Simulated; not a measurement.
A series of calculations on SiH$_{4}$OF$_{2}$

### Relaxation

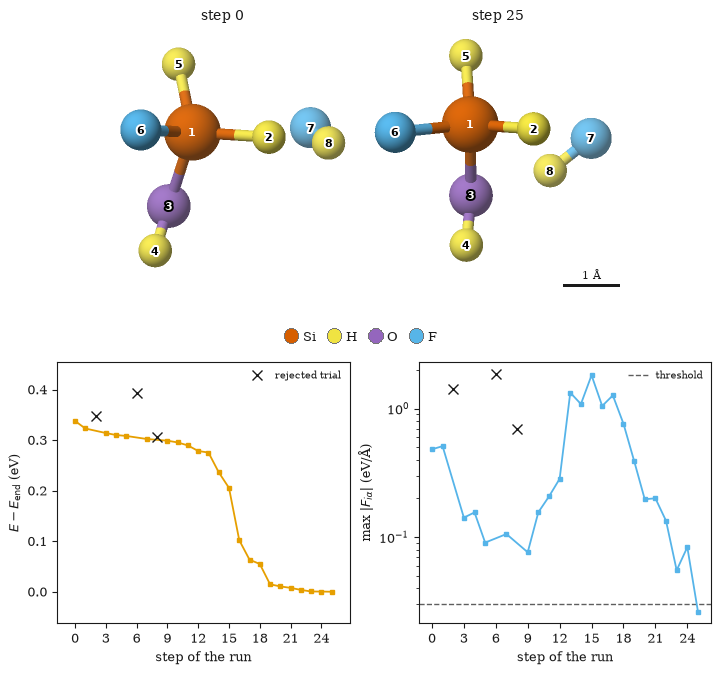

First and last geometry of a relaxation of SiH4OF2, with the history of the run. A ball-and-stick model, seen at a tilt.

The run was meant to prepare an end point of a later path (reaction) calculation, from a guessed geometry; whether the relaxed structure still is that end point isn't judged here.

Method: RKS PBE0-D4/def2-SVP. Set-up: no spin polarisation; force threshold 0.03 eV/Å; at most 50 steps.

What do the curves and the structures tell?

It converged. Over 22 accepted moves (25 points after the start) the energy falls by 0.338 eV. The largest force component goes from 0.48 to 0.026 eV/Å. The line search rejected the trial steps at points 2, 6, 8 of the run, counted from 0. The largest move after the best rigid fit is that of H8, 1.31 Å. Largest moves by element: H 1.31 Å, O 0.52 Å, F 0.43 Å, Si 0.26 Å. Some distances before and after: Si1–O3 1.648 → 1.678 Å, F7–H8 0.924 → 0.939 Å, Si1–H2 1.474 → 1.482 Å. Among the angles between lasting bonds that change: O3–Si1–H5 109.6° → 106.4°, H2–Si1–F6 103.9° → 106.4°, H2–Si1–H5 113.5° → 115.7°.

### Relaxation

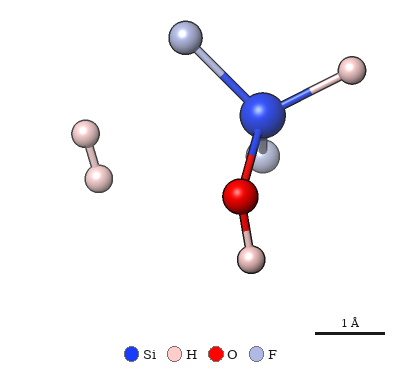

This is the input geometry for a relaxation of SiH₄OF₂. A ball-and-stick model, seen at a tilt.

The run was meant to prepare an end point of a later path (reaction) calculation, from a guessed geometry; whether the relaxed structure still is that end point isn't judged here.

Theory: RKS PBE0-D4/def2-SVP.

Input file:
```yaml
crystal:
  periodic: [false, false, false]
  atoms:
    - { symbol: Si, position_ang: [0.116272, 0.490494, -0.39179] }
    - { symbol: H, position_ang: [0.649124, -0.391779, 2.070196] }
    - { symbol: O, position_ang: [1.60228, -0.172612, -0.52284] }
    - { symbol: H, position_ang: [1.699366, -1.123915, -0.620909] }
    - { symbol: H, position_ang: [-0.393991, 1.041166, -1.658809] }
    - { symbol: F, position_ang: [-0.941075, -0.610214, 0.123872] }
    - { symbol: F, position_ang: [0.193088, 1.701505, 0.650372] }
    - { symbol: H, position_ang: [0.652338, 0.313454, 2.197708] }
basis:
  gaussian: { orbitals: def2-SVP }
hamiltonian:
  xc: pbe0
  dispersion: d4
relax:
  f_tol: 0.03
  max_steps: 50
output:
  orbitals: {}
```

Run as
```bash
dft run input.yaml --threads 1 --pin off --max-ram 2048MiB --backend cpu --events-out ev --progress --plain --runs-dir out
```

Where does the relaxation end?

Answer. After 19 accepted moves (21 points after the start) the energy has fallen by 25.6 kJ/mol. Largest force component: 1.8 eV/Å at the start, 0.029 eV/Å at the end. The line search rejected the trial steps at points 6, 8 of the run, counted from 0. The forces were under the threshold at step 15 (counted from 0), but the run went on from there. The atom that moves furthest after the best rigid fit is H2 (1.04 Å). Largest moves by element: H 1.04 Å, F 0.87 Å, Si 0.38 Å, O 0.38 Å. Some distances before and after: H2–H8 0.717 → 0.762 Å, Si1–F7 1.600 → 1.614 Å, Si1–H5 1.473 → 1.468 Å. Among the angles between lasting bonds that change: F6–Si1–F7 109.9° → 105.0°, O3–Si1–H5 113.5° → 109.4°, H5–Si1–F7 107.1° → 110.6°. Among other motions, groups turn about Si1–O3 by about 90°. The run took 49 s on 1 thread of Arm Neoverse V2 (shared host), peak memory 0.15 GiB.

History of the run:

```csv
step,"E − E(0), kJ/mol","largest force component, eV/Å",note
0,0.00,1.7816,
1,-11.97,0.2449,
2,-15.72,0.1124,
3,-16.61,0.4711,
4,-17.58,0.1374,
5,-18.67,0.2233,
6,-18.26,0.8502,rejected
7,-20.43,0.2874,
8,-19.89,1.0516,rejected
9,-21.27,0.2271,
10,-22.10,0.1920,
11,-22.84,0.1760,
12,-23.57,0.1575,
13,-23.69,0.5531,
14,-24.38,0.0865,
15,-24.63,0.0246,
16,-24.94,0.1059,
17,-25.14,0.2207,
18,-25.35,0.1192,
19,-25.49,0.0711,
20,-25.53,0.0369,
21,-25.56,0.0285,
```

Final geometry:

```xyz
8

Si   -0.0929    0.4872   -0.7045
H     1.4583   -0.4127    2.7156
O     1.3067   -0.3488   -0.6736
H     1.5273   -0.8522    0.1167
H    -0.1508    1.2958   -1.9279
F    -1.3649   -0.4961   -0.6227
F    -0.2070    1.4277    0.6026
H     1.1008    0.1473    2.3417
```

After the run, drawn alike:

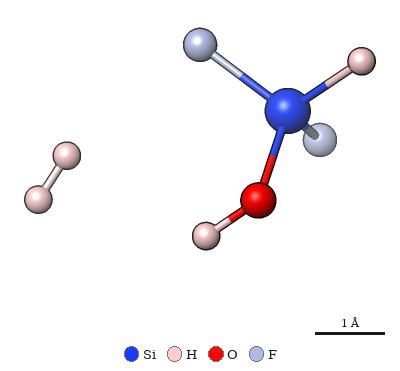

### Path

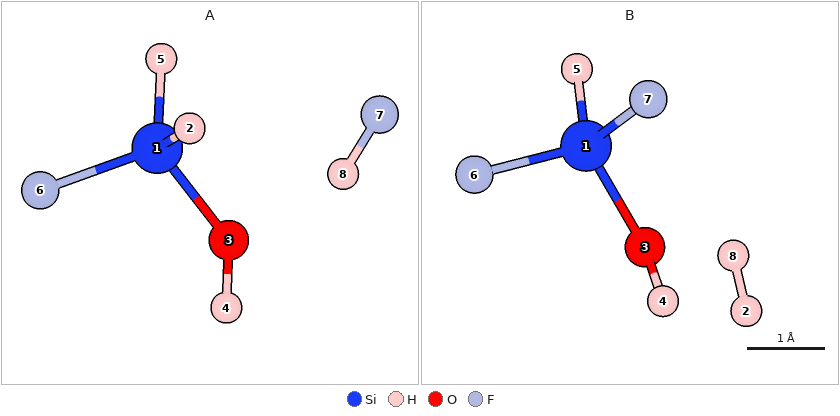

The two relaxed end points of a path for SiH4OF2. The picture is a ball-and-stick view, seen at a tilt.

The calculation used an electronic-structure code, RKS PBE0-D4/def2-SVP.

Settings: 7 movable images; climbing image; force threshold 0.05 eV/Å; iteration limit 60.

Start:
```xyz
8

Si   -0.2681   -0.2249   -0.0067
H    -0.5828   -0.6613    1.3741
O     1.3804   -0.0007   -0.2217
H     1.9492   -0.7701   -0.1051
H    -0.9183    1.0239   -0.4465
F    -0.7230   -1.4359   -0.9833
F     1.1727    1.9494    1.4295
H     1.5672    1.3677    0.8076
```

End:
```xyz
8

Si   -0.2308    0.4153   -0.6348
H     1.7765   -0.3074    2.5841
O     1.2953   -0.1425   -0.7707
H     1.6787   -0.6254   -0.0315
H    -0.5524    1.2452   -1.8018
F    -1.2864   -0.7925   -0.4989
F    -0.3918    1.2663    0.7275
H     1.2882    0.1892    2.2740
```

> Predict the minimum-energy path and its barrier.

The energy climbs by 1.22 eV to image 3 and then falls by 2.23 eV, so the end point sits at −1.01 eV. Breaking: F7–H8 (0.94 → 1.19 at the top → 2.52 Å), Si1–H2 (1.48 → 1.68 at the top → 3.86 Å). Forming: H2–H8 (3.01 → 0.99 at the top → 0.76 Å), Si1–F7 (2.98 → 1.89 at the top → 1.61 Å). The band converged in 16 iterations. The largest component of the band force went from 41 to 0.04 eV/Å. The climbing image converged on the top of the path. Its vibrational analysis gives one imaginary mode (997i cm⁻¹), as a transition state must have.

Energies of the converged images:

```
image  path (Å)  E (eV)
    0      0.00   0.000
    1      1.09   0.182
    2      2.18   0.350
    3      3.27   1.220
    4      4.35  -0.279
    5      5.42  -0.903
    6      6.49  -0.986
    7      7.57  -0.997
    8      8.64  -1.009
```

The geometry at the top of the path:

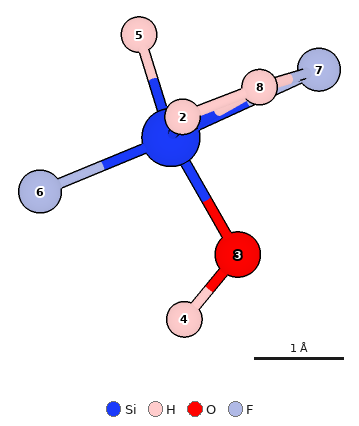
